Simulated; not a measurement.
# Molecular dynamics of CH$_{4}$GeOS (part 1 of 3)

- system: CH$_{4}$GeOS
- method: RKS PBE0/def2-SVP

It belongs to a series of runs on one base structure; here: dynamics from the highest image of the converged band. Figures and captions count atoms from 1; the log counts them from 0 in places.

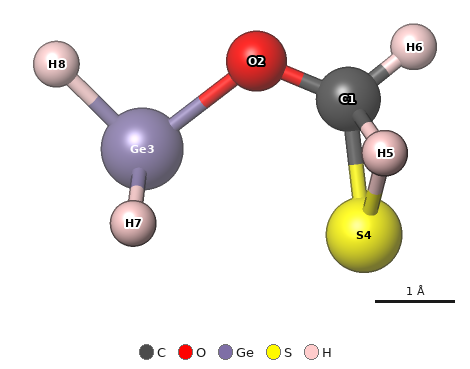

**Figure 1.** The structure as given in the input (ball-and-stick view, seen at a tilt; atoms are numbered from 1 in the order of the input). Sticks mark near contacts. Bond lengths as drawn: C–H 1.10 to 1.33 Å, C–O 1.27 Å, C–S 1.75 Å, Ge–H 1.57 Å, Ge–O 1.92 Å and H–S 1.59 Å.

## The input
```yaml
crystal:
  periodic: [false, false, false]
  atoms:
    - { symbol: C, position_ang: [-0.550167, 1.00345, -0.178603] }
    - { symbol: O, position_ang: [-0.443287, 0.116924, 0.730678] }
    - { symbol: Ge, position_ang: [0.0779, -1.6586, 0.219464] }
    - { symbol: S, position_ang: [0.126508, 0.687374, -1.763218] }
    - { symbol: H, position_ang: [0.516152, 1.68498, -0.594153] }
    - { symbol: H, position_ang: [-1.314045, 1.787918, -0.05118] }
    - { symbol: H, position_ang: [1.596235, -1.459899, -0.104704] }
    - { symbol: H, position_ang: [0.082803, -2.219144, 1.685816] }
basis:
  gaussian: { orbitals: def2-SVP }
hamiltonian:
  xc: pbe0
md:
  timestep: 0.5
  n_steps: 200
  ensemble: nve
  temperature: 300.0
  initial_velocities: maxwell_boltzmann
  seed: 2873
```

Run as:
```bash
dft run input.yaml --threads 2 --pin off --max-ram 3072MiB --backend cpu --events-out ev --progress --plain --runs-dir out
```

## Log
```
Engine: dft, x86_64-unknown-linux-gnu
Functional definition: PBE0
  parameter a = 0.25
  parameter kappa = 0.804
  parameter beta = 0.06672455060314922
  exchange = (1 - a)*pbe_x(kappa = kappa, mu = beta*pi^2/3) + a*exact_x
  correlation = pbe_c(beta = beta)
1041 factors; integrals over basis functions are off by at most 3.0e-4 eV
mean field evaluation 1: about -70469.3611 eV, gradient 3.9e1 eV
mean field evaluation 2: about -70455.6226 eV, gradient 8.8e1 eV
mean field evaluation 4: about -70472.2692 eV, gradient 5.5e0 eV
mean field evaluation 8: about -70472.3691 eV, gradient 5.8e-1 eV
mean field evaluation 16: about -70472.3703 eV, gradient 4.2e-5 eV
mean field -70472.37031060 eV, -2589.8118410263 hartree, gradient 4.2e-5 eV, S^2 0.000000; 0 other end points of the search recorded, 0 dependent functions left out
the calculation of the forces begins
reference -70472.37033524 eV, -2589.8118419320 hartree; 33, 33 occupied and 65, 65 virtual orbitals, 1041 factors
md step     0: t =     0.00 fs  T =   300.0 K  F+E_penalty+E_count = -70472.37031060 eV  E_kin = 0.232668 eV  conserved = -70472.13764260 eV  (29 SCF iters)
these checks for a lower state are left out or cut short: starts, cluster_reference, orbital_swaps, neighbouring_geometries, increment
1041 factors; integrals over basis functions are off by at most 3.0e-4 eV
mean field -70472.36746243 eV, -2589.8117363578 hartree, gradient 1.6e-5 eV, S^2 0.000000; 0 other end points of the search recorded, 0 dependent functions left out
the calculation of the forces begins
reference -70472.36748706 eV, -2589.8117372632 hartree; 33, 33 occupied and 65, 65 virtual orbitals, 1041 factors
md step     1: t =     0.50 fs  T =   296.4 K  F+E_penalty+E_count = -70472.36746243 eV  E_kin = 0.229857 eV  conserved = -70472.13760527 eV  (34 SCF iters)
[... from here on the SCF iterations and repeated set-up lines of each step are left out, up to the last step ...]
md step     2: t =     1.00 fs  T =   286.2 K  F+E_penalty+E_count = -70472.35947937 eV  E_kin = 0.221967 eV  conserved = -70472.13751228 eV  (34 SCF iters)
md step     3: t =     1.50 fs  T =   271.3 K  F+E_penalty+E_count = -70472.34782140 eV  E_kin = 0.210430 eV  conserved = -70472.13739149 eV  (34 SCF iters)
md step     4: t =     2.00 fs  T =   254.2 K  F+E_penalty+E_count = -70472.33439695 eV  E_kin = 0.197124 eV  conserved = -70472.13727282 eV  (34 SCF iters)
md step     5: t =     2.50 fs  T =   237.1 K  F+E_penalty+E_count = -70472.32109374 eV  E_kin = 0.183913 eV  conserved = -70472.13718045 eV  (34 SCF iters)
md step     6: t =     3.00 fs  T =   222.1 K  F+E_penalty+E_count = -70472.30938671 eV  E_kin = 0.172256 eV  conserved = -70472.13713069 eV  (34 SCF iters)
md step     7: t =     3.50 fs  T =   210.1 K  F+E_penalty+E_count = -70472.30007366 eV  E_kin = 0.162943 eV  conserved = -70472.13713041 eV  (34 SCF iters)
md step     8: t =     4.00 fs  T =   201.1 K  F+E_penalty+E_count = -70472.29316692 eV  E_kin = 0.155991 eV  conserved = -70472.13717595 eV  (28 SCF iters)
md step     9: t =     4.50 fs  T =   194.3 K  F+E_penalty+E_count = -70472.28795821 eV  E_kin = 0.150706 eV  conserved = -70472.13725260 eV  (34 SCF iters)
md step    10: t =     5.00 fs  T =   188.2 K  F+E_penalty+E_count = -70472.28326127 eV  E_kin = 0.145926 eV  conserved = -70472.13733564 eV  (34 SCF iters)
md step    11: t =     5.50 fs  T =   181.0 K  F+E_penalty+E_count = -70472.27780794 eV  E_kin = 0.140413 eV  conserved = -70472.13739501 eV  (34 SCF iters)
md step    12: t =     6.00 fs  T =   171.9 K  F+E_penalty+E_count = -70472.27071798 eV  E_kin = 0.133313 eV  conserved = -70472.13740448 eV  (34 SCF iters)
md step    13: t =     6.50 fs  T =   160.6 K  F+E_penalty+E_count = -70472.26189503 eV  E_kin = 0.124541 eV  conserved = -70472.13735435 eV  (34 SCF iters)
md step    14: t =     7.00 fs  T =   148.2 K  F+E_penalty+E_count = -70472.25216027 eV  E_kin = 0.114900 eV  conserved = -70472.13726048 eV  (34 SCF iters)
md step    15: t =     7.50 fs  T =   136.5 K  F+E_penalty+E_count = -70472.24299032 eV  E_kin = 0.105827 eV  conserved = -70472.13716284 eV  (28 SCF iters)
md step    16: t =     8.00 fs  T =   127.4 K  F+E_penalty+E_count = -70472.23589723 eV  E_kin = 0.098789 eV  conserved = -70472.13710797 eV  (28 SCF iters)
md step    17: t =     8.50 fs  T =   122.0 K  F+E_penalty+E_count = -70472.23171818 eV  E_kin = 0.094594 eV  conserved = -70472.13712402 eV  (29 SCF iters)
md step    18: t =     9.00 fs  T =   119.9 K  F+E_penalty+E_count = -70472.23019300 eV  E_kin = 0.092990 eV  conserved = -70472.13720336 eV  (29 SCF iters)
md step    19: t =     9.50 fs  T =   119.6 K  F+E_penalty+E_count = -70472.23008057 eV  E_kin = 0.092774 eV  conserved = -70472.13730702 eV  (29 SCF iters)
md step    20: t =    10.00 fs  T =   119.1 K  F+E_penalty+E_count = -70472.22975008 eV  E_kin = 0.092363 eV  conserved = -70472.13738700 eV  (29 SCF iters)
md step    21: t =    10.50 fs  T =   116.7 K  F+E_penalty+E_count = -70472.22791825 eV  E_kin = 0.090508 eV  conserved = -70472.13740979 eV  (29 SCF iters)
md step    22: t =    11.00 fs  T =   111.9 K  F+E_penalty+E_count = -70472.22417300 eV  E_kin = 0.086804 eV  conserved = -70472.13736894 eV  (29 SCF iters)
md step    23: t =    11.50 fs  T =   105.5 K  F+E_penalty+E_count = -70472.21909492 eV  E_kin = 0.081813 eV  conserved = -70472.13728145 eV  (29 SCF iters)
md step    24: t =    12.00 fs  T =    99.1 K  F+E_penalty+E_count = -70472.21401256 eV  E_kin = 0.076836 eV  conserved = -70472.13717623 eV  (29 SCF iters)
md step    25: t =    12.50 fs  T =    94.7 K  F+E_penalty+E_count = -70472.21055458 eV  E_kin = 0.073471 eV  conserved = -70472.13708353 eV  (28 SCF iters)
md step    26: t =    13.00 fs  T =    94.3 K  F+E_penalty+E_count = -70472.21017167 eV  E_kin = 0.073145 eV  conserved = -70472.13702711 eV  (28 SCF iters)
md step    27: t =    13.50 fs  T =    98.9 K  F+E_penalty+E_count = -70472.21375213 eV  E_kin = 0.076731 eV  conserved = -70472.13702105 eV  (28 SCF iters)
md step    28: t =    14.00 fs  T =   108.7 K  F+E_penalty+E_count = -70472.22139101 eV  E_kin = 0.084323 eV  conserved = -70472.13706849 eV  (28 SCF iters)
md step    29: t =    14.50 fs  T =   122.7 K  F+E_penalty+E_count = -70472.23233457 eV  E_kin = 0.095173 eV  conserved = -70472.13716206 eV  (28 SCF iters)
md step    30: t =    15.00 fs  T =   139.0 K  F+E_penalty+E_count = -70472.24509931 eV  E_kin = 0.107815 eV  conserved = -70472.13728413 eV  (28 SCF iters)
md step    31: t =    15.50 fs  T =   155.2 K  F+E_penalty+E_count = -70472.25775725 eV  E_kin = 0.120349 eV  conserved = -70472.13740871 eV  (28 SCF iters)
md step    32: t =    16.00 fs  T =   168.7 K  F+E_penalty+E_count = -70472.26835749 eV  E_kin = 0.130853 eV  conserved = -70472.13750412 eV  (34 SCF iters)
md step    33: t =    16.50 fs  T =   177.8 K  F+E_penalty+E_count = -70472.27542152 eV  E_kin = 0.137880 eV  conserved = -70472.13754190 eV  (34 SCF iters)
md step    34: t =    17.00 fs  T =   181.6 K  F+E_penalty+E_count = -70472.27838416 eV  E_kin = 0.140878 eV  conserved = -70472.13750664 eV  (34 SCF iters)
md step    35: t =    17.50 fs  T =   181.0 K  F+E_penalty+E_count = -70472.27781437 eV  E_kin = 0.140407 eV  conserved = -70472.13740784 eV  (34 SCF iters)
md step    36: t =    18.00 fs  T =   177.9 K  F+E_penalty+E_count = -70472.27525612 eV  E_kin = 0.137975 eV  conserved = -70472.13728096 eV  (34 SCF iters)
md step    37: t =    18.50 fs  T =   174.7 K  F+E_penalty+E_count = -70472.27266894 eV  E_kin = 0.135492 eV  conserved = -70472.13717709 eV  (30 SCF iters)
md step    38: t =    19.00 fs  T =   173.4 K  F+E_penalty+E_count = -70472.27164958 eV  E_kin = 0.134512 eV  conserved = -70472.13713794 eV  (34 SCF iters)
md step    39: t =    19.50 fs  T =   174.9 K  F+E_penalty+E_count = -70472.27279705 eV  E_kin = 0.135622 eV  conserved = -70472.13717522 eV  (34 SCF iters)
md step    40: t =    20.00 fs  T =   178.3 K  F+E_penalty+E_count = -70472.27553995 eV  E_kin = 0.138276 eV  conserved = -70472.13726408 eV  (34 SCF iters)
md step    41: t =    20.50 fs  T =   182.0 K  F+E_penalty+E_count = -70472.27850321 eV  E_kin = 0.141143 eV  conserved = -70472.13736029 eV  (34 SCF iters)
md step    42: t =    21.00 fs  T =   184.1 K  F+E_penalty+E_count = -70472.28017980 eV  E_kin = 0.142756 eV  conserved = -70472.13742389 eV  (34 SCF iters)
md step    43: t =    21.50 fs  T =   183.2 K  F+E_penalty+E_count = -70472.27955108 eV  E_kin = 0.142116 eV  conserved = -70472.13743524 eV  (35 SCF iters)
md step    44: t =    22.00 fs  T =   179.2 K  F+E_penalty+E_count = -70472.27640108 eV  E_kin = 0.139002 eV  conserved = -70472.13739869 eV  (34 SCF iters)
md step    45: t =    22.50 fs  T =   172.7 K  F+E_penalty+E_count = -70472.27127180 eV  E_kin = 0.133939 eV  conserved = -70472.13733321 eV  (34 SCF iters)
md step    46: t =    23.00 fs  T =   164.9 K  F+E_penalty+E_count = -70472.26517605 eV  E_kin = 0.127914 eV  conserved = -70472.13726253 eV  (34 SCF iters)
md step    47: t =    23.50 fs  T =   157.3 K  F+E_penalty+E_count = -70472.25922482 eV  E_kin = 0.122017 eV  conserved = -70472.13720733 eV  (34 SCF iters)
md step    48: t =    24.00 fs  T =   151.0 K  F+E_penalty+E_count = -70472.25429587 eV  E_kin = 0.117115 eV  conserved = -70472.13718115 eV  (28 SCF iters)
md step    49: t =    24.50 fs  T =   146.5 K  F+E_penalty+E_count = -70472.25081078 eV  E_kin = 0.113622 eV  conserved = -70472.13718904 eV  (28 SCF iters)
md step    50: t =    25.00 fs  T =   143.7 K  F+E_penalty+E_count = -70472.24864565 eV  E_kin = 0.111417 eV  conserved = -70472.13722904 eV  (29 SCF iters)
md step    51: t =    25.50 fs  T =   141.7 K  F+E_penalty+E_count = -70472.24717287 eV  E_kin = 0.109883 eV  conserved = -70472.13729011 eV  (29 SCF iters)
md step    52: t =    26.00 fs  T =   139.4 K  F+E_penalty+E_count = -70472.24543819 eV  E_kin = 0.108084 eV  conserved = -70472.13735423 eV  (29 SCF iters)
md step    53: t =    26.50 fs  T =   135.5 K  F+E_penalty+E_count = -70472.24245517 eV  E_kin = 0.105058 eV  conserved = -70472.13739755 eV  (29 SCF iters)
md step    54: t =    27.00 fs  T =   129.2 K  F+E_penalty+E_count = -70472.23758414 eV  E_kin = 0.100188 eV  conserved = -70472.13739591 eV  (29 SCF iters)
md step    55: t =    27.50 fs  T =   120.7 K  F+E_penalty+E_count = -70472.23090805 eV  E_kin = 0.093575 eV  conserved = -70472.13733285 eV  (29 SCF iters)
md step    56: t =    28.00 fs  T =   111.2 K  F+E_penalty+E_count = -70472.22347016 eV  E_kin = 0.086258 eV  conserved = -70472.13721238 eV  (31 SCF iters)
md step    57: t =    28.50 fs  T =   103.3 K  F+E_penalty+E_count = -70472.21720743 eV  E_kin = 0.080146 eV  conserved = -70472.13706103 eV  (29 SCF iters)
md step    58: t =    29.00 fs  T =   100.0 K  F+E_penalty+E_count = -70472.21451221 eV  E_kin = 0.077586 eV  conserved = -70472.13692592 eV  (29 SCF iters)
md step    59: t =    29.50 fs  T =   104.0 K  F+E_penalty+E_count = -70472.21750547 eV  E_kin = 0.080652 eV  conserved = -70472.13685379 eV  (29 SCF iters)
md step    60: t =    30.00 fs  T =   116.6 K  F+E_penalty+E_count = -70472.22732426 eV  E_kin = 0.090456 eV  conserved = -70472.13686786 eV  (29 SCF iters)
md step    61: t =    30.50 fs  T =   137.7 K  F+E_penalty+E_count = -70472.24377197 eV  E_kin = 0.106817 eV  conserved = -70472.13695483 eV  (36 SCF iters)
md step    62: t =    31.00 fs  T =   165.6 K  F+E_penalty+E_count = -70472.26551704 eV  E_kin = 0.128442 eV  conserved = -70472.13707502 eV  (36 SCF iters)
md step    63: t =    31.50 fs  T =   198.0 K  F+E_penalty+E_count = -70472.29071232 eV  E_kin = 0.153530 eV  conserved = -70472.13718210 eV  (36 SCF iters)
md step    64: t =    32.00 fs  T =   232.7 K  F+E_penalty+E_count = -70472.31771161 eV  E_kin = 0.180466 eV  conserved = -70472.13724595 eV  (36 SCF iters)
md step    65: t =    32.50 fs  T =   268.6 K  F+E_penalty+E_count = -70472.34555862 eV  E_kin = 0.208298 eV  conserved = -70472.13726027 eV  (36 SCF iters)
md step    66: t =    33.00 fs  T =   305.4 K  F+E_penalty+E_count = -70472.37411749 eV  E_kin = 0.236881 eV  conserved = -70472.13723613 eV  (36 SCF iters)
md step    67: t =    33.50 fs  T =   343.9 K  F+E_penalty+E_count = -70472.40391639 eV  E_kin = 0.266724 eV  conserved = -70472.13719268 eV  (34 SCF iters)
md step    68: t =    34.00 fs  T =   385.2 K  F+E_penalty+E_count = -70472.43586223 eV  E_kin = 0.298717 eV  conserved = -70472.13714507 eV  (35 SCF iters)
md step    69: t =    34.50 fs  T =   430.5 K  F+E_penalty+E_count = -70472.47098394 eV  E_kin = 0.333883 eV  conserved = -70472.13710114 eV  (36 SCF iters)
md step    70: t =    35.00 fs  T =   481.2 K  F+E_penalty+E_count = -70472.51026343 eV  E_kin = 0.373197 eV  conserved = -70472.13706634 eV  (36 SCF iters)
md step    71: t =    35.50 fs  T =   538.3 K  F+E_penalty+E_count = -70472.55450369 eV  E_kin = 0.417452 eV  conserved = -70472.13705212 eV  (36 SCF iters)
md step    72: t =    36.00 fs  T =   602.2 K  F+E_penalty+E_count = -70472.60411748 eV  E_kin = 0.467034 eV  conserved = -70472.13708308 eV  (37 SCF iters)
md step    73: t =    36.50 fs  T =   672.5 K  F+E_penalty+E_count = -70472.65875070 eV  E_kin = 0.521557 eV  conserved = -70472.13719356 eV  (37 SCF iters)
md step    74: t =    37.00 fs  T =   747.1 K  F+E_penalty+E_count = -70472.71681728 eV  E_kin = 0.579411 eV  conserved = -70472.13740599 eV  (31 SCF iters)
md step    75: t =    37.50 fs  T =   822.0 K  F+E_penalty+E_count = -70472.77524833 eV  E_kin = 0.637544 eV  conserved = -70472.13770429 eV  (38 SCF iters)
md step    76: t =    38.00 fs  T =   892.0 K  F+E_penalty+E_count = -70472.82981427 eV  E_kin = 0.691791 eV  conserved = -70472.13802354 eV  (38 SCF iters)
md step    77: t =    38.50 fs  T =   951.4 K  F+E_penalty+E_count = -70472.87612091 eV  E_kin = 0.737846 eV  conserved = -70472.13827519 eV  (38 SCF iters)
md step    78: t =    39.00 fs  T =   996.1 K  F+E_penalty+E_count = -70472.91091074 eV  E_kin = 0.772520 eV  conserved = -70472.13839046 eV  (38 SCF iters)
md step    79: t =    39.50 fs  T =  1024.6 K  F+E_penalty+E_count = -70472.93303194 eV  E_kin = 0.794676 eV  conserved = -70472.13835576 eV  (38 SCF iters)
md step    80: t =    40.00 fs  T =  1038.4 K  F+E_penalty+E_count = -70472.94359183 eV  E_kin = 0.805378 eV  conserved = -70472.13821403 eV  (38 SCF iters)
md step    81: t =    40.50 fs  T =  1040.9 K  F+E_penalty+E_count = -70472.94528753 eV  E_kin = 0.807253 eV  conserved = -70472.13803477 eV  (38 SCF iters)
md step    82: t =    41.00 fs  T =  1036.0 K  F+E_penalty+E_count = -70472.94135060 eV  E_kin = 0.803474 eV  conserved = -70472.13787623 eV  (38 SCF iters)
md step    83: t =    41.50 fs  T =  1027.5 K  F+E_penalty+E_count = -70472.93466682 eV  E_kin = 0.796906 eV  conserved = -70472.13776129 eV  (39 SCF iters)
md step    84: t =    42.00 fs  T =  1018.3 K  F+E_penalty+E_count = -70472.92740883 eV  E_kin = 0.789726 eV  conserved = -70472.13768256 eV  (38 SCF iters)
md step    85: t =    42.50 fs  T =  1010.2 K  F+E_penalty+E_count = -70472.92112775 eV  E_kin = 0.783506 eV  conserved = -70472.13762147 eV  (39 SCF iters)
md step    86: t =    43.00 fs  T =  1005.0 K  F+E_penalty+E_count = -70472.91701425 eV  E_kin = 0.779446 eV  conserved = -70472.13756834 eV  (39 SCF iters)
md step    87: t =    43.50 fs  T =  1003.8 K  F+E_penalty+E_count = -70472.91603823 eV  E_kin = 0.778507 eV  conserved = -70472.13753115 eV  (38 SCF iters)
md step    88: t =    44.00 fs  T =  1007.4 K  F+E_penalty+E_count = -70472.91884266 eV  E_kin = 0.781314 eV  conserved = -70472.13752819 eV  (39 SCF iters)
md step    89: t =    44.50 fs  T =  1015.9 K  F+E_penalty+E_count = -70472.92546753 eV  E_kin = 0.787888 eV  conserved = -70472.13757994 eV  (37 SCF iters)
md step    90: t =    45.00 fs  T =  1028.1 K  F+E_penalty+E_count = -70472.93507269 eV  E_kin = 0.797381 eV  conserved = -70472.13769183 eV  (37 SCF iters)
md step    91: t =    45.50 fs  T =  1041.9 K  F+E_penalty+E_count = -70472.94588883 eV  E_kin = 0.808046 eV  conserved = -70472.13784320 eV  (33 SCF iters)
```

Time and hardware: the PBE0/def2-SVP dynamics run behind this (8 atoms in its input) took 4.8 min on 2 threads of Intel Xeon 6975P-C (Granite Rapids), with a peak memory of 0.23 GiB. The host was shared, so the time is rough. The program was a development build.
